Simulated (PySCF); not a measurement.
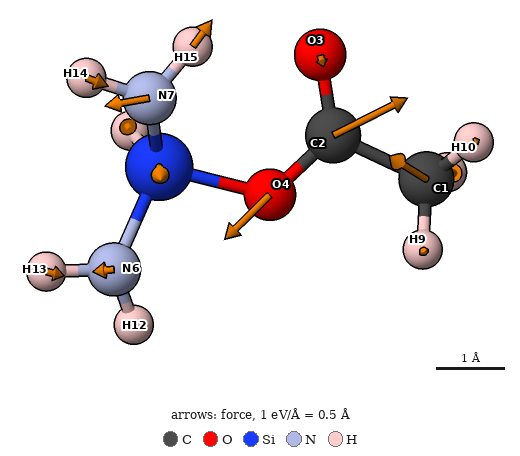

Starting geometry of C2H8N2O2Si with the computed forces as orange arrows. The picture is a ball-and-stick view, seen at a tilt.

The start comes from GFN2-xTB. Its atoms were then displaced at random by about 0.01 Å.

These are results of PySCF 2.14.0, density-fitted response routines, PBE0-D3(BJ)/def2-SVP geometry optimisation, gas phase, not measurements. 

Question: What follows when this structure is relaxed?

Answer: It isn't relaxed: the largest force vector, on a C atom, is 2.52 eV/Å. The final displacements have little in common with the starting forces (cosine between the two patterns 0.07). After 21 geometry steps the energy has fallen by 39.3 kJ/mol. The largest move after the best rigid fit is that of an H atom, 1.07 Å. By element the largest moves are H 1.07 Å, N 0.28 Å, O 0.13 Å, Si 0.07 Å, C 0.06 Å. Near-neighbour distances that change, for instance: C–O 1.285 → 1.334 Å, C–C 1.538 → 1.500 Å, H–Si 1.452 → 1.486 Å, C–H 1.069 → 1.100 Å. Among the angles between lasting bonds that change: O–Si–N 107.9° → 117.6°, N–Si–H 117.5° → 108.3°, H–C–H 112.7° → 107.0°. Among other motions, groups turn about C–C by about 40°.

Cost: the PBE0-D3(BJ)/def2-SVP geometry optimisation behind this (15 atoms in its input) took 5.2 min of wall time on one thread of Arm Neoverse N1, with a peak memory of 0.61 GiB. The host was shared with other jobs.
